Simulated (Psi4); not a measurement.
**revPBE/def2-TZVP run of CH5O+ (SMILES C[OH2+])**

Aim: the vertical singlet–triplet gap of CH5O+ at revPBE/def2-TZVP, from 2 runs. 

Program for the calculation: Psi4 1.11.

1 further run of the same task is left out (set aside as unsound or not needed).

### Step 1. The structure to begin with

CH5O+ has 7 atoms, charge +1, and is taken as a singlet. As SMILES, `C[OH2+]`. The coordinates come from a PBE0-D4/def2-TZVP relaxation.

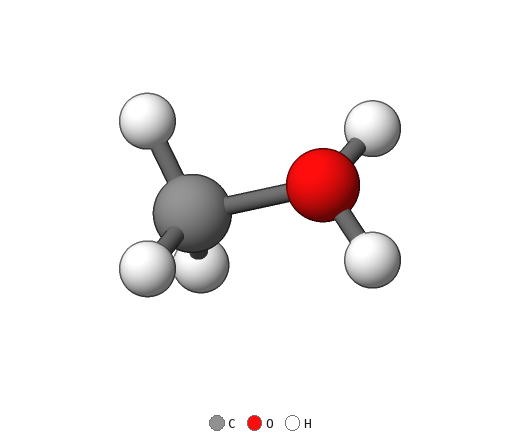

The structure, seen from a chosen angle (carbon grey, oxygen red, hydrogen white).

### Step 2. Energy and forces at revPBE/def2-TZVP

ch5o.xyz reads:

```xyz
7
CH5O
C     -0.310200    -0.443600    -0.333100
O      0.309300     0.508700     0.643200
H     -0.013400    -1.429700     0.011600
H     -1.380700    -0.292600    -0.230000
H      0.059900    -0.210100    -1.328200
H      0.058900     1.440400     0.510200
H      1.276200     0.426900     0.726300
```

run.py reads:

```python
import psi4

psi4.set_memory(1600000000)
psi4.set_num_threads(1)
psi4.core.set_output_file('psi4.out', False)

with open('ch5o.xyz') as f:
    atoms = ''.join(f.readlines()[2:])
geom = psi4.geometry('1 1\n' + atoms + 'symmetry c1\nno_reorient\nno_com')

options = {'basis': 'def2-TZVP', 'puream': True, 'e_convergence': 1e-09, 'd_convergence': 1e-08, 'scf_type': 'pk', 'dft_radial_points': 99, 'dft_spherical_points': 590}
psi4.set_options(options)

e_tot, wfn = psi4.gradient("REVPBE", return_wfn=True)
psi4.oeprop(wfn, "LOWDIN_CHARGES", "QUADRUPOLE", "WIBERG_LOWDIN_INDICES", title="REVPBE")
print('gradient / Eh bohr^-1')
print(e_tot.np.round(6))
print(f'energy = {wfn.energy():.10f} Eh')
```

On the command line:

```console
$ python run.py
```

psi4.out:

```text
[...]
  Running in c1 symmetry.
[...]
  Nuclear repulsion =   46.000043756517087
[...]
  Multiplicity = 1
[...]
  Nalpha       = 9
  Nbeta        = 9
[...]
    Number of basis functions: 92
[...]
   @RKS iter   1:  -115.85683895037138    7.17191e-02   7.00171e-03 DIIS/ADIIS
[...]
   @RKS iter  10:  -116.03237288042106   -3.43903e-12   3.73215e-09 DIIS
[...]
    Orbital Energies [Eh]
    ---------------------
    Doubly Occupied:
       1A    -19.148370     2A    -10.195682     3A     -1.313286
       4A     -0.917525     5A     -0.846512     6A     -0.733182
       7A     -0.675038     8A     -0.608815     9A     -0.573341
[...]
  @RKS Final Energy:  -116.03237288042106
   => Energetics <=
    Nuclear Repulsion Energy =             46.0000437565170870
    One-Electron Energy =                -242.8198016880555770
    Two-Electron Energy =                  96.3547179670829479
    DFT Exchange-Correlation Energy =     -15.5673329159655101
    Empirical Dispersion Energy =           0.0000000000000000
    VV10 Nonlocal Energy =                  0.0000000000000000
    Total Energy =                       -116.0323728804210646
[...]
  -Total Gradient:
     Atom            X                  Y                   Z
    ------   -----------------  -----------------  -----------------
       1        0.002472733097     0.004064600435     0.005299350972
       2        0.002558198949     0.000972801363    -0.009990586701
       3       -0.001340970947     0.004923948315    -0.001514982312
       4        0.005248391725    -0.000582859826    -0.000338935557
       5       -0.001466619384    -0.000649108375     0.005258450339
       6        0.001986606905    -0.009133710294     0.001659532659
       7       -0.009458403656     0.000404173486    -0.000373187625
[...]
 Multipole Moments:
 ------------------------------------------------------------------------------------
     Multipole            Electronic (a.u.)      Nuclear  (a.u.)        Total (a.u.)
 ------------------------------------------------------------------------------------
 L = 1.  Multiply by 2.5417464519 to convert [e a0] to [Debye]
 Dipole X            :         -0.6073415            1.1604808            0.5531393
 Dipole Y            :         -1.8160388            2.5377132            0.7216744
 Dipole Z            :         -5.0921481            5.3609640            0.2688160
 Magnitude           :                                                    0.9481767
 L = 2.  Multiply by 1.3450342976 to convert [e a0^2] to [Debye ang]
 Quadrupole XX       :        -23.0834478           17.4444084           -5.6390394
 Quadrupole XY       :        -10.2472084           11.1580447            0.9108363
[...]
```

Standard output:

```text
gradient / Eh bohr^-1
[[ 0.002473  0.004065  0.005299]
 [ 0.002558  0.000973 -0.009991]
 [-0.001341  0.004924 -0.001515]
 [ 0.005248 -0.000583 -0.000339]
 [-0.001467 -0.000649  0.005258]
 [ 0.001987 -0.009134  0.00166 ]
 [-0.009458  0.000404 -0.000373]]
energy = -116.0323728804 Eh
```

It took 12 s on 1 thread of AMD EPYC 9R45 (Zen 5), shared host; peak memory 0.86 GiB.

### Step 3. The triplet: a single-point energy at U-revPBE/def2-TZVP

ch5o.in reads:

```
memory 1.6 GB

molecule {
  1 3
  C
  O 1 1.497938
  H 1 1.085957 2 104.91415
  H 1 1.086002 3 111.44013 2 -113.00215
  H 1 1.08707 3 113.11381 4 -128.77439
  H 2 0.973886 1 114.38456 3 -174.50954
  H 2 0.973906 6 110.32048 1 130.63088
  symmetry c1
  no_reorient
  no_com
}

set globals {
  basis                def2-TZVP
  reference            uks
  puream               true
  e_convergence        1e-09
  d_convergence        1e-08
  scf_type             pk
  dft_radial_points    99
  dft_spherical_points 590
  maxiter              200
}

e, wfn = energy("revpbe", return_wfn=True)
oeprop(wfn, "DIPOLE", "WIBERG_LOWDIN_INDICES", "MAYER_INDICES")
```

On the command line:

```console
$ psi4 ch5o.in ch5o.out -n 1
```

ch5o.out:

```text
[...]
  Running in c1 symmetry.
[...]
  Nuclear repulsion =   46.000035024554393
[...]
  Multiplicity = 3
[...]
  Nalpha       = 10
  Nbeta        = 8
[...]
    Number of basis functions: 92
[...]
   @UKS iter   1:  -115.43057150137248    4.97986e-01   8.00768e-03 DIIS/ADIIS
[...]
   @UKS iter  14:  -115.72704465480251   -5.17275e-12   3.71944e-09 DIIS
[...]
   @S^2 Observed:                2.002328265E+00
[...]
    Orbital Energies [Eh]
    ---------------------
    Alpha Occupied:
       1A    -19.215109     2A    -10.245842     3A     -1.372802
       4A     -0.981071     5A     -0.889551     6A     -0.808786
       7A     -0.754526     8A     -0.671489     9A     -0.659589
      10A     -0.309905
    Alpha Virtual:
      11A     -0.230367    12A     -0.212942    13A     -0.176768
      14A     -0.147889    15A     -0.139315    16A     -0.051160
      17A     -0.036159    18A     -0.036040    19A      0.055501
      20A      0.057486    21A      0.105454    22A      0.120817
      23A      0.163673    24A      0.184445    25A      0.186562
[...]
  @UKS Final Energy:  -115.72704465480251
   => Energetics <=
    Nuclear Repulsion Energy =             46.0000350245543927
    One-Electron Energy =                -241.6841760542072279
    Two-Electron Energy =                  95.4210776981000635
    DFT Exchange-Correlation Energy =     -15.4639813232497421
    Empirical Dispersion Energy =           0.0000000000000000
    VV10 Nonlocal Energy =                  0.0000000000000000
    Total Energy =                       -115.7270446548025120
[...]
 Multipole Moments:
 ------------------------------------------------------------------------------------
     Multipole            Electronic (a.u.)      Nuclear  (a.u.)        Total (a.u.)
 ------------------------------------------------------------------------------------
 L = 1.  Multiply by 2.5417464519 to convert [e a0] to [Debye]
 Dipole X            :          0.2377309           -0.4833404           -0.2456095
 Dipole Y            :          0.1434032           -0.2924344           -0.1490312
 Dipole Z            :          0.7142667           -1.0973127           -0.3830460
 Magnitude           :                                                    0.4788095
[...]
```

Run time: 18 s. Hardware: 1 thread of AMD EPYC 9R45 (Zen 5), shared host; peak memory 0.85 GiB.

### Step 4. Outcome

At revPBE/def2-TZVP:

| quantity | value |
| --- | --- |
| singlet: total energy | -116.03237 Eh |
| singlet: HOMO energy | -15.60 eV |
| singlet: LUMO energy | -7.33 eV |
| singlet: HOMO–LUMO gap | 8.28 eV |
| singlet: largest force on an atom | 0.533 eV/Å |
| triplet: total energy | -115.72704 Eh |
| triplet: HOMO energy (highest over α and β) | -8.43 eV |
| triplet: ⟨S²⟩ | 2.002 |
| vertical energy of the triplet above the singlet | 8.308 eV |

What this shows: At this shape the triplet lies 8.31 eV (192 kcal/mol) above the singlet. The largest force (singlet) is 0.53 eV/Å: the shape isn't a stationary point for this species at this level.
